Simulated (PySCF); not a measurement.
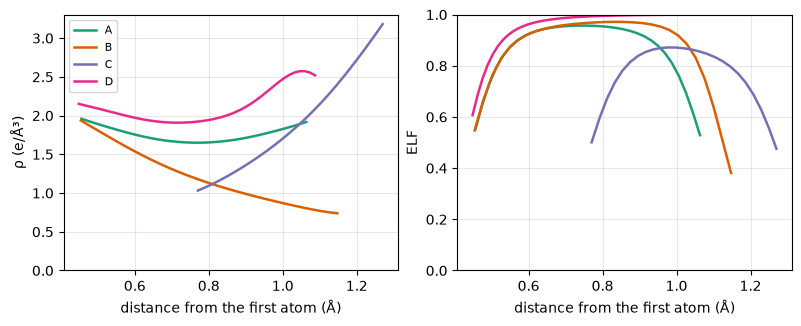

C3H12NSi2 (charge −1). Total electron density and ELF along straight lines between neighbouring atoms. The curves leave out the atomic cores.

Geometry: GFN2-xTB.

The calculation used wB97X-D/def2-SVPD, SCF density, gas phase (PySCF).

Input

```
{"job": {"kind": "uv", "xc": "wB97X-D", "basis": "def2-SVPD", "nstates": 8, "ntriplets": 3}, "charge": -1, "multiplicity": 1}
C     -1.504993     0.610089     0.989890
C     -2.037822    -0.109426    -0.241229
C     -1.124465    -1.250753    -0.654502
Si     0.535026    -0.666535    -1.404426
N      1.382339     0.252170    -0.303069
Si     2.917331     0.906134    -0.216518
H     -2.084371     1.509519     1.205104
H     -1.552113    -0.046136     1.858857
H     -0.464808     0.874318     0.814591
H     -2.110960     0.601010    -1.070194
H     -3.057496    -0.476261    -0.037525
H     -0.949235    -1.896485     0.208760
H     -1.642404    -1.865659    -1.397712
H      1.139278    -1.938946    -1.925473
H      0.119715    -0.001969    -2.684499
H      2.922707     1.953242     0.842164
H      4.021916    -0.027940     0.166906
H      3.481596     1.579946    -1.427542
```

Run with:

```sh
OMP_NUM_THREADS=1 python probes_run.py task.json out
```

Question: Which curve belongs to which contact (C–C, C–H, C–Si and Si–N)? The first atom named is at distance zero.

Answer: Curve A: C–C (1.52 Å): ρ is about 1.7 e/Å³ halfway; the ELF peaks at about 0.95 between the atoms (a shared electron pair). Curve B: C–Si (1.91 Å): the density is about 0.92 e/Å³ at the midpoint; the ELF peaks at about 1 between the atoms, as expected for localised, covalent bonding. Curve C: Si–N (1.67 Å): the density is about 1.2 e/Å³ at the midpoint; the ELF peaks at about 0.85 between the atoms: a short, strongly polar bond. Curve D: C–H (1.09 Å): ρ at the midpoint is about 2 e/Å³; the ELF climbs to about 1 towards the hydrogen, as it does in any bond to H: an ordinary covalent bond to hydrogen.

Timing: the TDDFT wB97X-D/def2-SVPD run behind this (18 atoms in its input) took 36 s on one thread of AMD EPYC 9R45, with a peak memory of 0.96 GiB. The host was shared with other jobs, which can slow a run.
